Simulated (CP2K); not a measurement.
**C2H5FOSe (SMILES CC(O)(F)[SeH]) at IPEA1-xTB**

What is the energy difference between two shapes of C2H5FOSe at IPEA1-xTB? 

The calculation is run with CP2K 2026.2.

2 further runs of the same task are left out: 1 that didn't finish, 1 set aside as unsound or not needed.

### Step 1. The structure to begin with

C2H5FOSe has 10 atoms, charge 0, and is taken as a singlet. As SMILES, `CC(O)(F)[SeH]`. Geometry: a rough force-field guess. This is one conformer, not always the lowest.

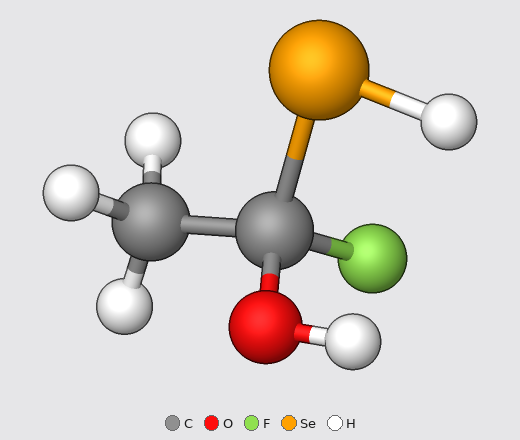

The structure, seen from a chosen angle (carbon grey, oxygen red, fluorine green, selenium orange, hydrogen white).

### Step 2. The energy at IPEA1-xTB

Contents of job.inp:

```
&GLOBAL
   PROJECT_NAME job
   RUN_TYPE ENERGY
   PRINT_LEVEL MEDIUM
&END GLOBAL

&FORCE_EVAL
   METHOD Quickstep
   &DFT
      &QS
         METHOD XTB
         EPS_DEFAULT 1.0E-10
         &XTB
            GFN_TYPE TBLITE
            &TBLITE
               METHOD IPEA1
            &END TBLITE
            CHECK_ATOMIC_CHARGES F
         &END XTB
      &END QS
      ! cluster boundary conditions
      &POISSON
         PERIODIC NONE
         POISSON_SOLVER ANALYTIC
      &END POISSON
      &SCF
         SCF_GUESS ATOMIC
         EPS_SCF 1.0E-07
         MAX_SCF 150
         ADDED_MOS 4
         &DIAGONALIZATION
            ALGORITHM STANDARD
         &END DIAGONALIZATION
         &MIXING
            METHOD DIRECT_P_MIXING
            ALPHA 0.4
         &END MIXING
         &SMEAR ON
            METHOD FERMI_DIRAC
            ELECTRONIC_TEMPERATURE [K] 300
         &END SMEAR
      &END SCF
      &PRINT
         &MOMENTS
            PERIODIC F
            REFERENCE COM
            MAX_MOMENT 1
         &END MOMENTS
         &MO ON
            ENERGIES T
            OCCUPATION_NUMBERS T
            NDIGITS 6
            &EACH
               QS_SCF 0
            &END EACH
            ADD_LAST NUMERIC
         &END MO
         &HIRSHFELD OFF
         &END HIRSHFELD
      &END PRINT
   &END DFT
   &SUBSYS
      &CELL
         ABC 12.1 10.7 10.2
         PERIODIC NONE
      &END CELL
      &COORD
         C      4.490950     5.078850     5.155800
         C      5.945650     4.978050     4.974000
         O      6.485750     4.607750     6.185400
         F      6.281850     4.022550     4.014600
         Se     6.704450     6.677450     4.368400
         H      4.212850     5.914750     5.904700
         H      4.002950     5.417650     4.183000
         H      4.043450     4.174350     5.466200
         H      7.478650     4.429550     6.060900
         H      8.097050     6.059350     4.234000
      &END COORD
   &END SUBSYS
&END FORCE_EVAL
```

Launch:

```
OMP_NUM_THREADS=1 cp2k.psmp -i job.inp -o job.out
```

The program printed:

```text
CP2K| version string:                                       CP2K version 2026.2
[...]
 GLOBAL| Method name                                                        CP2K
[...]
 GLOBAL| Run type                                                         ENERGY
[...]
                             - Atoms:                                         10
[...]
                             - Spherical basis functions:                     39
[...]
 Number of electrons:                                                         32
[...]
  *** SCF run converged in    18 steps ***
[...]
  Fermi energy:                                                -0.25934648399075
[...]
 TB_DIPOLE| Moment [Debye]          0.16258481       0.72092625       0.31858182
 TB_DIPOLE| Derivative [a.u.]       0.00000000       0.00000000       0.00000000
[...]
 ENERGY| Total FORCE_EVAL ( QS ) energy [hartree]            -21.304263615792554
[...]
```

Wall time 0.42 s (1 thread of Arm Neoverse N1, shared host); peak memory 0.14 GiB.

### Step 3. The distorted shape

Contents of molecule.inp:

```
&GLOBAL
    PROJECT molecule
    RUN_TYPE ENERGY
    PRINT_LEVEL MEDIUM
&END

&FORCE_EVAL
    METHOD QUICKSTEP
    &DFT
        &QS
            METHOD XTB
            EPS_DEFAULT 1.0E-10
            &XTB
                GFN_TYPE TBLITE
                &TBLITE
                    METHOD IPEA1
                &END
                CHECK_ATOMIC_CHARGES F
            &END
        &END
        &POISSON
            PERIODIC NONE
            POISSON_SOLVER ANALYTIC
        &END
        # self-consistent field
        &SCF
            SCF_GUESS ATOMIC
            EPS_SCF 1.0E-07
            MAX_SCF 150
            ADDED_MOS 4
            &DIAGONALIZATION
                ALGORITHM STANDARD
            &END
            &MIXING
                METHOD DIRECT_P_MIXING
                ALPHA 0.4
            &END
            &SMEAR ON
                METHOD FERMI_DIRAC
                ELECTRONIC_TEMPERATURE [K] 300
            &END
        &END
        # extra output
        &PRINT
            &MOMENTS
                PERIODIC F
                REFERENCE COM
                MAX_MOMENT 1
            &END
            &MO ON
                ENERGIES T
                OCCUPATION_NUMBERS T
                NDIGITS 6
                &EACH
                    QS_SCF 0
                &END
                ADD_LAST NUMERIC
            &END
            &HIRSHFELD OFF
            &END
        &END
    &END
    &SUBSYS
        &CELL
            ABC 12.1 10.5 10.4
            PERIODIC NONE
        &END
        &COORD
            C      4.496156     5.088426     5.287739
            C      5.855720     4.844434     4.949763
            O      6.521462     4.509914     6.404699
            F      6.371420     4.001368     3.995301
            Se     6.732734     6.498632     4.336150
            H      4.256797     5.969330     6.047270
            H      4.015446     5.468044     4.350023
            H      4.007684     4.277850     5.572668
            H      7.427360     4.477044     6.203762
            H      8.092316     5.988704     4.235054
        &END
    &END
&END
```

Launch:

```
OMP_NUM_THREADS=1 cp2k.psmp -i molecule.inp > molecule.out 2>&1
```

The program printed:

```text
CP2K| version string:                                       CP2K version 2026.2
[...]
 GLOBAL| Method name                                                        CP2K
[...]
 GLOBAL| Run type                                                         ENERGY
[...]
                             - Atoms:                                         10
[...]
                             - Spherical basis functions:                     39
[...]
 Number of electrons:                                                         32
[...]
  *** SCF run converged in    22 steps ***
[...]
  Fermi energy:                                                -0.25803380232880
[...]
 TB_DIPOLE| Moment [Debye]         -0.54171406       0.91754932      -0.37174403
 TB_DIPOLE| Derivative [a.u.]       0.00000000       0.00000000       0.00000000
[...]
 ENERGY| Total FORCE_EVAL ( QS ) energy [hartree]            -21.234498305888280
[...]
```

Run time: 0.44 s. Hardware: 1 thread of Arm Neoverse N1, shared host; peak memory 0.14 GiB.

### Step 4. Summary of results

At IPEA1-xTB:

```
                                                  quantity         value
                                 first shape: total energy  -21.30426 Eh
    first shape: dipole moment (from atomic charges alone)        0.80 D
                                  first shape: HOMO energy     -11.22 eV
                                  first shape: LUMO energy      -6.18 eV
                                first shape: HOMO–LUMO gap       5.04 eV
                             distorted shape: total energy  -21.23450 Eh
distorted shape: dipole moment (from atomic charges alone)        1.13 D
                              distorted shape: HOMO energy     -11.19 eV
                              distorted shape: LUMO energy      -6.14 eV
                            distorted shape: HOMO–LUMO gap       5.05 eV
                    energy change with the atoms displaced      1.898 eV
```

In words: With the atoms displaced the energy rises by 1.90 eV (44 kcal/mol). The first shape isn't relaxed at this level, so the change isn't measured from a minimum. The dipole (first shape) comes from point charges on the atoms alone, without atomic dipoles, so it is partial. The dipole (distorted shape) comes from point charges on the atoms alone, without atomic dipoles, so it is partial.
